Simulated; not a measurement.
# Atomic motion in the optical modes of AgBr

AgBr (space group P6₃/mmc, No. 194); a = 4.267 Å and c = 6.363 Å. The arrows show how the atoms move in three of the vibrations at the zone centre; half a period later all arrows turn round. Modes computed with PBE by linear response (a plane-wave cutoff of 420 eV and 6 × 6 × 4 k-points), at the computed lattice constants.

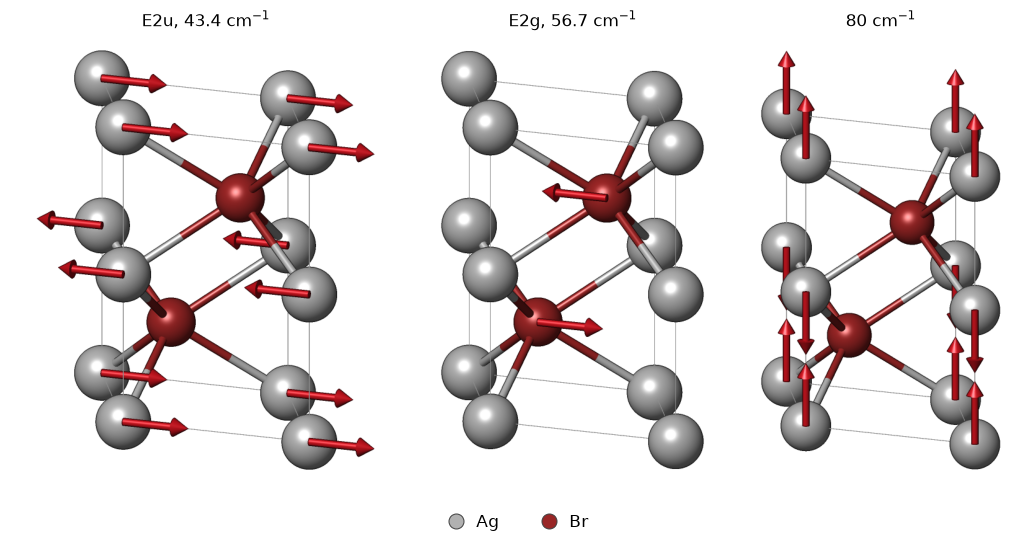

- The E2u mode at 43.4 cm⁻¹ is twofold, so the motion can also point elsewhere; in it only Ag atoms move.
- The E2g mode at 56.7 cm⁻¹ is twofold, so the motion can also point elsewhere; in it only Br atoms move. It is seen in Raman scattering.
- The mode at 80 cm⁻¹: only Ag atoms move.

This is a hypothetical crystal: its structure was drawn up for calculations, not measured.

Run time: 4.6 min on 4 threads of Arm Neoverse V2, shared host (DFPT phonons and Raman tensors, PBE, AgBr, 4 atoms, k-mesh 6×6×4, cutoff 420 eV).
